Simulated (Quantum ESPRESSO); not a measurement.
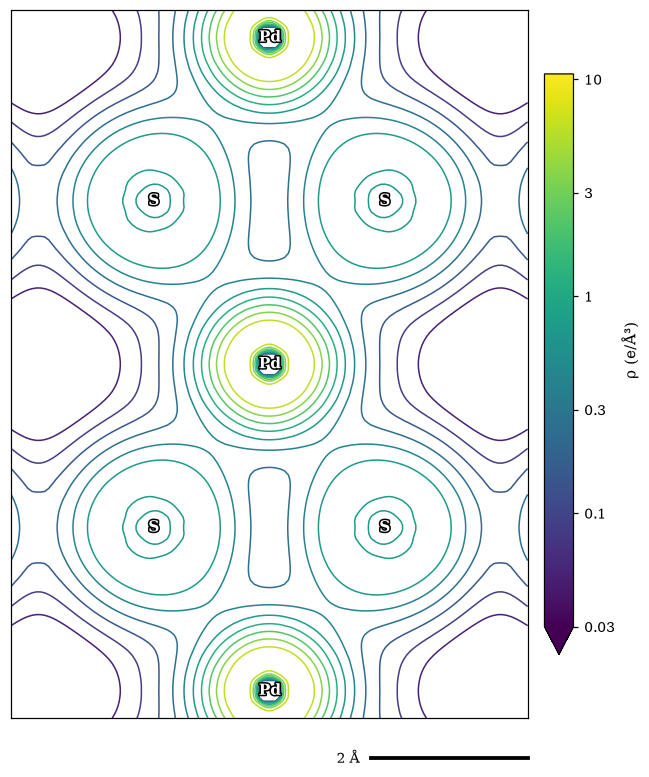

*PdS2. Valence pseudo-density on the (011) plane of the conventional cell.*

Space group Fm-3m; a generated structure, not necessarily the stable one; built by placing these elements on a known structure type; spin-polarised.

All numbers below come from Quantum ESPRESSO Kohn-Sham DFT of a periodic cell, LDA, DFT+U, GBRV 1.5 LDA in Quantum ESPRESSO 7.5.

The density is the valence pseudo-density of a pseudopotential calculation; it isn't the true density close to the nuclei.

```cif
data_structure
_symmetry_space_group_name_H-M 'P 1'
_symmetry_Int_Tables_number 1
_cell_length_a 5.9080
_cell_length_b 5.9080
_cell_length_c 5.9080
_cell_angle_alpha 90.000
_cell_angle_beta 90.000
_cell_angle_gamma 90.000
_cell_volume 206.22
loop_
_atom_site_label
_atom_site_type_symbol
_atom_site_fract_x
_atom_site_fract_y
_atom_site_fract_z
_atom_site_occupancy
Pd1 Pd 0.00000 0.00000 0.00000 1
Pd2 Pd 0.50000 0.50000 0.00000 1
Pd3 Pd 0.50000 0.00000 0.50000 1
Pd4 Pd 0.00000 0.50000 0.50000 1
S1 S 0.25000 0.25000 0.25000 1
S2 S 0.75000 0.75000 0.25000 1
S3 S 0.75000 0.25000 0.75000 1
S4 S 0.25000 0.75000 0.75000 1
S5 S 0.75000 0.25000 0.25000 1
S6 S 0.25000 0.75000 0.25000 1
S7 S 0.25000 0.25000 0.75000 1
S8 S 0.75000 0.75000 0.75000 1
```

Q: Describe what can be read from this map.

A: Atoms in the plane: Pd and S.
Pd–S (2.56 Å): ρ is about 0.41 e/Å³ halfway.
Between the atoms the lowest density in this plane is 0.02 e/Å³.

Run time: the LDA+U single point behind this (3 atoms in its input) needed 1.9 min of wall time on one thread of Arm Neoverse V2. The host was shared, so the time is rough.
